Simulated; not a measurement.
# Single-point calculation, with input and output: YTl

- system: YTl (Pm-3m, 2 atoms in the cell)
- method: DFT, PBEsol, all-electron datasets made for the crystal

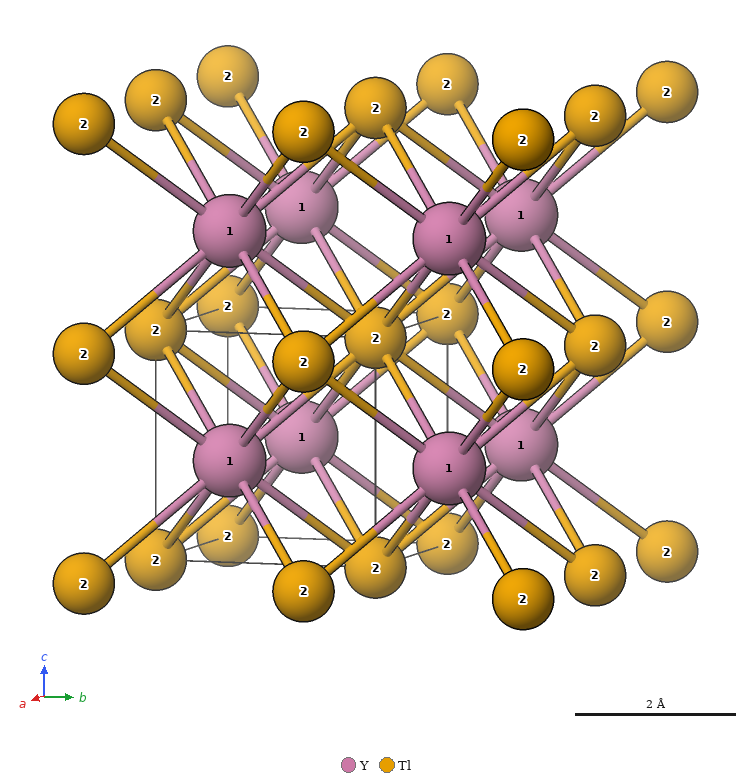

**Figure 1.** The structure as given in the input (ball-and-stick view of the cell of the calculation, repeated 2 × 2 × 2, seen slightly off an axis; atoms are numbered from 1 in the order of the input). Near neighbours in the crystal (not all of them lie inside the picture): Y has 8 Tl at 2.51 Å; Tl has 8 Y at 2.51 Å.

**The input**
```yaml
crystal:
  lattice:
    - [2.8948129104, 0.0, 0.0]
    - [0.0, 2.8948129104, 0.0]
    - [0.0, 0.0, 2.8948129104]
  atoms:
    - { symbol: Yx, position: [0.5, 0.5, 0.5] }
    - { symbol: Tl, position: [0.0, 0.0, 0.0] }
kpoints:
  mp_grid: { grid: [10, 10, 10] }
scf:
  occupations: { method: fermi_dirac, width: 0.05 }
  max_iter: 80
hamiltonian:
  xc: pbesol
  pseudopotentials: { kind: all_electron, datasets: crystal }
output:
  forces: true
  stress: true
  eigenvalues: true
  efg: { contact_densities: true }
```

Launch command:
```bash
dft run input.yaml --threads 1 --pin off --max-ram 2048MiB --backend cpu --events-out ev --progress --plain --runs-dir out
```

**Output**
```
Error: YAML parse error: error: line 7 column 17: `Yx` is not an element symbol (H … Og, case-exact)
 --> <input>:7:17
  |
5 |     - [0.0, 0.0, 2.8948129104]
6 |   atoms:
7 |     - { symbol: Yx, position: [0.5, 0.5, 0.5] }
  |                 ^ `Yx` is not an element symbol (H … Og, case-exact)
8 |     - { symbol: Tl, position: [0.0, 0.0, 0.0] }
9 | kpoints:
  |
```

**What the run reported**

| quantity | value |
| --- | --- |
| outcome | refused by the program |
| space group (tolerance 0.01 Å) | Pm-3m (221) |
| hardware | 1 thread of Arm Neoverse V1, 24 GiB of memory available, shared host |

**Diagnosis**

The input was spoiled on purpose: an unknown element (`crystal.atoms[0].symbol`). The program refused the input: “YAML parse error: error: line 7 column 17: `Yx` is not an element symbol (H … Og, case-exact) --> <input>:7:17 | 5 | - [0.0, 0.0, 2.8948129104] 6 | atoms: 7 | - { symbol: Yx, position: [0.5, 0.5, 0.5] } | ^ `Yx` is not an element symbol (H … Og, case-exact) 8 | - { symbol: Tl, position: [0.0, 0.0, 0.0] } 9 | kpoints: |”

Timing: the run behind this (2 atoms in its input) lasted 0.02 s of wall time on one thread of Arm Neoverse V1. The machine was shared, and the program was a development build.
